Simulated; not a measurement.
## La$_{7}$InGa$_{7}$O$_{24}$ (charge +1): single-point calculation (part 1 of 2)

System: La$_{7}$InGa$_{7}$O$_{24}$ (defect cell, 39 atoms in the cell, total charge +1).
Method: DFT, HSE06, PAW, plane waves (unnamed code).

Figures and captions count atoms from 1; the log counts them from 0 in places.

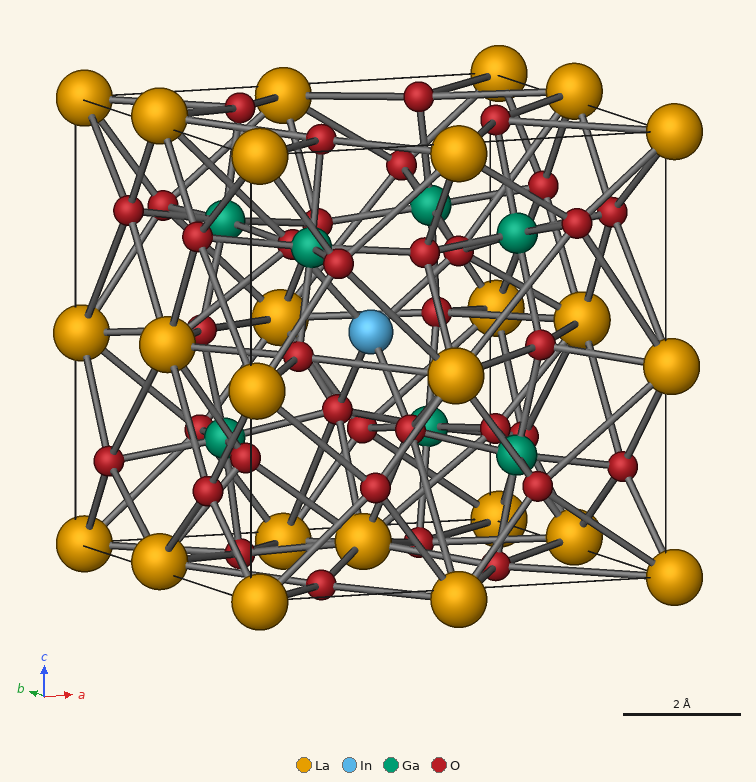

The structure (ball-and-stick view of the cell of the calculation, seen slightly off an axis).

## Input file
```yaml
crystal:
  lattice:
    - [7.729308, 0.000000, 0.000000]
    - [0.000000, 7.729308, 0.000000]
    - [0.000000, 0.000000, 7.729308]
  atoms:
    - { symbol: La, position: [0.025793, 0.010293, 0.995804] }
    - { symbol: La, position: [0.018956, 0.010287, 0.469337] }
    - { symbol: La, position: [0.990331, 0.497398, 0.024778] }
    - { symbol: La, position: [0.008116, 0.494496, 0.511032] }
    - { symbol: La, position: [0.500024, 0.996795, 0.977134] }
    - { symbol: La, position: [0.499273, 0.011984, 0.476829] }
    - { symbol: La, position: [0.475226, 0.482834, 0.045230] }
    - { symbol: In, position: [0.499420, 0.496639, 0.512129] }
    - { symbol: Ga, position: [0.254970, 0.257609, 0.746466] }
    - { symbol: Ga, position: [0.252988, 0.747745, 0.254556] }
    - { symbol: Ga, position: [0.252467, 0.746121, 0.743415] }
    - { symbol: Ga, position: [0.746760, 0.249983, 0.254601] }
    - { symbol: Ga, position: [0.749912, 0.253582, 0.751607] }
    - { symbol: Ga, position: [0.744576, 0.751104, 0.253464] }
    - { symbol: Ga, position: [0.750538, 0.748741, 0.749130] }
    - { symbol: O, position: [0.275511, 0.250138, 0.989057] }
    - { symbol: O, position: [0.218019, 0.243537, 0.505611] }
    - { symbol: O, position: [0.288834, 0.745162, 0.994112] }
    - { symbol: O, position: [0.199786, 0.754194, 0.499476] }
    - { symbol: O, position: [0.713324, 0.290485, 0.002604] }
    - { symbol: O, position: [0.785348, 0.204698, 0.505357] }
    - { symbol: O, position: [0.703321, 0.704981, 0.001185] }
    - { symbol: O, position: [0.787364, 0.800825, 0.500932] }
    - { symbol: O, position: [0.987039, 0.214145, 0.220028] }
    - { symbol: O, position: [0.998588, 0.300764, 0.778684] }
    - { symbol: O, position: [0.993950, 0.795367, 0.211125] }
    - { symbol: O, position: [0.000467, 0.698376, 0.785557] }
    - { symbol: O, position: [0.513370, 0.304186, 0.317033] }
    - { symbol: O, position: [0.504606, 0.202573, 0.728005] }
    - { symbol: O, position: [0.500745, 0.690724, 0.312604] }
    - { symbol: O, position: [0.501518, 0.806044, 0.715047] }
    - { symbol: O, position: [0.294241, 0.985903, 0.240096] }
    - { symbol: O, position: [0.211282, 0.000182, 0.745889] }
    - { symbol: O, position: [0.202859, 0.510048, 0.243918] }
    - { symbol: O, position: [0.313302, 0.503506, 0.717715] }
    - { symbol: O, position: [0.691170, 0.998721, 0.220164] }
    - { symbol: O, position: [0.786762, 0.000936, 0.804396] }
    - { symbol: O, position: [0.802610, 0.503576, 0.277786] }
    - { symbol: O, position: [0.712827, 0.501345, 0.681289] }
  symmetry: { detect: false }
kpoints:
  mp_grid: { grid: [1, 1, 1], shift: [0.25, 0.25, 0.25] }
hamiltonian:
  xc: hse06
total_charge: 1
scf:
  occupations: { method: fermi_dirac, width: 0.01 }
output:
  forces: true
  eigenvalues: true
  populations: true
  charged_corrections: { epsilon: 27 }
  eigenstates: { kpoints: [[0.25, 0.25, 0.25]], e_range: [-6.0, 6.0], localisation: true }
```

Run on 8 threads of Intel Xeon, 14 GiB of memory available, shared host.

Launch command:
```bash
dft run in.yaml --threads 8 --pin off --max-ram 13300MiB --runs-dir r --events-out ev --progress --plain
```

## The program's output
```
La: projections on atomic orbitals take those of the free atom [Kr 4d10] 4f0 5s2 5p6 5d1 6s2, of charge +0.00 (hamiltonian.pseudopotentials.projection_atoms); the dataset's partial waves leave at most 1.9e-5 of an orbital's norm unspanned inside its sphere
Pseudopotentials: kind: paw
Functional definition: HSE06
  parameter a = 0.25
  parameter omega = 0.11/bohr
  exchange = pbe_x - a*pbe_x_sr(omega) + a*exact_x_sr(omega)
  correlation = pbe_c
Crystal: 39 atoms, lattice volume = 461.766 Å³
Basis set: ecut = 420 eV, 9045 PW (Γ), exchange–correlation on 108×108×108 points (8 copies of the dense FFT grid, shifted against one another)
Bands: 201, of which v1, the nominal top of the filled ones, is band 162 counted from 1 (161 counted from 0)
Symmetry: 1 space group operations
k-points: 1
Non-local potential: La, projectors of the file, l = 0: 3, l = 1: 2, l = 2: 2, l = 3: 3
Non-local potential: In, projectors of the file, l = 0: 2, l = 1: 2, l = 2: 2, l = 3: 2
Non-local potential: Ga, projectors of the file, l = 0: 2, l = 1: 2, l = 2: 3, l = 3: 1
Non-local potential: O, projectors of the file, l = 0: 2, l = 1: 2, l = 2: 1
PAW form: soft (Blöchl's): semilocal exchange-correlation on the pseudo side does not see the compensation charge
PAW frozen core: La, regenerated for the run's functional, and the local potential with it (the file was generated under x = pbe(κ = 0.804, μ = 0.2195149727645171), c = pbe(β = 0.06672455060314922))
PAW frozen core: In, regenerated for the run's functional, and the local potential with it (the file was generated under x = pbe(κ = 0.804, μ = 0.2195149727645171), c = pbe(β = 0.06672455060314922))
PAW frozen core: Ga, regenerated for the run's functional, and the local potential with it (the file was generated under x = pbe(κ = 0.804, μ = 0.2195149727645171), c = pbe(β = 0.06672455060314922))
PAW frozen core: O, regenerated for the run's functional, and the local potential with it (the file was generated under x = pbe(κ = 0.804, μ = 0.2195149727645171), c = pbe(β = 0.06672455060314922))
PAW one-centre angular grid: La, 590 points (default); XC on 64 Gauss nodes
PAW one-centre angular grid: In, 590 points (default); XC on 64 Gauss nodes
PAW one-centre angular grid: Ga, 590 points (default); XC on 64 Gauss nodes
PAW one-centre angular grid: O, 110 points (default); XC on 96 Gauss nodes
Initial density: superposition of atomic densities (neutral atoms scaled as one to the charged cell's electrons: chi_scale 0, normalization atom), corrected by the library's trained network
Initial wavefunctions: pseudopotential atomic-orbital guess
Functional: x = pbe(κ = 0.804, μ = 0.2195149727645171), c = pbe(β = 0.06672455060314922), warm-up for x = pbe(κ = 0.804, μ = 0.2195149727645171) + 0.25 (exact − pbe) at short range (hse, ω = 0.20786987370883472 Å⁻¹), c = pbe(β = 0.06672455060314922); HSE06 as pw.x's `hse` composes it (authors' and Libxc's form: `xc: wpbeh`)
```

Cost: the HSE06 single point behind this (39 atoms in its input) took 98 s of wall time on 8 threads of Intel Xeon 6975P-C. The machine was shared with other jobs. The unnamed code was a development build.
